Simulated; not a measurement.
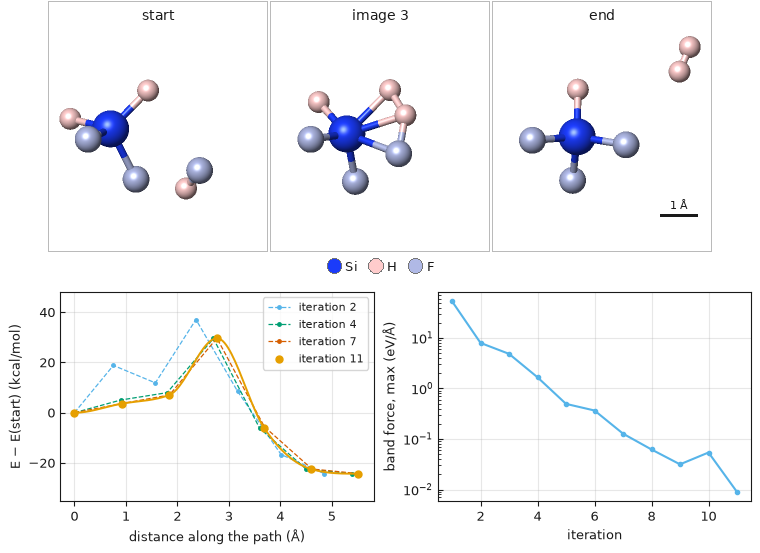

A nudged-elastic-band calculation for SiH3F3. Images are numbered from 0 (start) to 6 (end). The plot follows the band through its iterations. The picture is a ball-and-stick view, seen from a free direction.

Method: RKS PBE0-D4/def2-SVP.

The input:
```yaml
crystal:
  periodic: [false, false, false]
  atoms:
    - { symbol: Si, position_ang: [0.339965, 0.095103, -0.001488] }
    - { symbol: H, position_ang: [0.693658, 0.404353, 1.397423] }
    - { symbol: H, position_ang: [1.474496, -0.326804, -0.853473] }
    - { symbol: F, position_ang: [-0.382635, 1.352038, -0.693762] }
    - { symbol: F, position_ang: [-0.728325, -1.140993, -0.013403] }
    - { symbol: F, position_ang: [-2.206466, 0.174107, 1.636649] }
    - { symbol: H, position_ang: [-2.078793, -0.557804, 1.081855] }
basis:
  gaussian: { orbitals: def2-SVP }
hamiltonian:
  xc: pbe0
  dispersion: d4
neb:
  order_check: false
  images: 5
  f_tol: 0.03
  max_iterations: 60
  final_atoms:
    - { symbol: Si, position_ang: [-0.47866115, -0.00986633, -0.66698352] }
    - { symbol: H, position_ang: [0.1357417, -0.01125779, 3.25951232] }
    - { symbol: H, position_ang: [0.86884204, -0.14523374, -0.1069749] }
    - { symbol: F, position_ang: [-0.58761595, 1.28834834, -1.59317786] }
    - { symbol: F, position_ang: [-0.86367374, -1.28481477, -1.55091666] }
    - { symbol: F, position_ang: [-1.56893512, 0.12623894, 0.49818312] }
    - { symbol: H, position_ang: [-0.39379779, 0.03658536, 2.71415851] }
  initial_path:
    images:
      - { positions_ang: [[0.339965, 0.095103, -0.001488], [0.693658, 0.404353, 1.397423], [1.474496, -0.326804, -0.853473], [-0.382635, 1.352038, -0.693762], [-0.728325, -1.140993, -0.013403], [-2.206466, 0.174107, 1.636649], [-2.078793, -0.557804, 1.081855]] }
      - { positions_ang: [[0.21684608, 0.04628343, -0.01012893], [0.49828661, 0.29660896, 1.52245975], [1.41788047, -0.27427258, -0.77202992], [-0.50335096, 1.31677014, -0.66282362], [-0.7806896, -1.20631438, -0.1423099], [-2.06101636, 0.14921798, 1.3221829], [-1.67605626, -0.32829356, 1.29645072]] }
      - { positions_ang: [[0.09372717, -0.00253613, -0.01876987], [0.30291523, 0.18886492, 1.6474965], [1.36126495, -0.22174116, -0.69058685], [-0.62406692, 1.28150229, -0.63188523], [-0.83305419, -1.27163575, -0.27121679], [-1.91556672, 0.12432896, 1.00771679], [-1.27331952, -0.09878312, 1.51104644]] }
      - { positions_ang: [[-0.02939175, -0.0513557, -0.0274108], [0.10754384, 0.08112088, 1.77253326], [1.30464942, -0.16920974, -0.60914377], [-0.74478288, 1.24623443, -0.60094685], [-0.88541879, -1.33695713, -0.40012369], [-1.77011707, 0.09943994, 0.69325069], [-0.87058278, 0.13072731, 1.72564216]] }
      - { positions_ang: [[-0.17914821, -0.03752591, -0.24060171], [0.11694313, 0.05032799, 2.26819294], [1.1593803, -0.16121774, -0.44175415], [-0.6923939, 1.2602724, -0.93169052], [-0.87817044, -1.31957634, -0.78372134], [-1.70305642, 0.10837294, 0.62822816], [-0.71165445, 0.09934666, 2.05514761]] }
      - { positions_ang: [[-0.32890468, -0.02369612, -0.45379261], [0.12634241, 0.0195351, 2.76385263], [1.01411117, -0.15322574, -0.27436453], [-0.64000493, 1.27431037, -1.26243419], [-0.87092209, -1.30219556, -1.167319], [-1.63599577, 0.11730594, 0.56320564], [-0.55272612, 0.06796601, 2.38465306]] }
      - { positions_ang: [[-0.47866115, -0.00986633, -0.66698352], [0.1357417, -0.01125779, 3.25951232], [0.86884204, -0.14523374, -0.1069749], [-0.58761595, 1.28834834, -1.59317786], [-0.86367374, -1.28481477, -1.55091666], [-1.56893512, 0.12623894, 0.49818312], [-0.39379779, 0.03658536, 2.71415851]] }
```

Launched with:
```bash
dft run input.yaml --threads 1 --pin off --max-ram 2048MiB --backend cpu --events-out ev --progress --plain --runs-dir out
```

**How did the profile develop, and is the result final?**

The result is final at these settings. The band converged in 11 iterations. The largest component of the band force went from 53 to 0.009 eV/Å. The climbing image converged on the top of the path. Its vibrational analysis gives one imaginary mode (1101i cm⁻¹), as a transition state must have. The first iteration put the highest image at 169.0 kcal/mol. The highest point, image 3, lies 29.6 kcal/mol above the start and 53.9 kcal/mol above the end; the end is at −24.3 kcal/mol relative to the start.

Wall time of the runs: PBE0-D4/def2-SVP vibrational analysis, 53 s; PBE0-D4/def2-SVP path search (7 atoms), 1.8 min. They ran on one thread of Arm Neoverse V2. The times give a sense of scale, and aren't a controlled comparison. The hosts were shared, and the program was a development build.
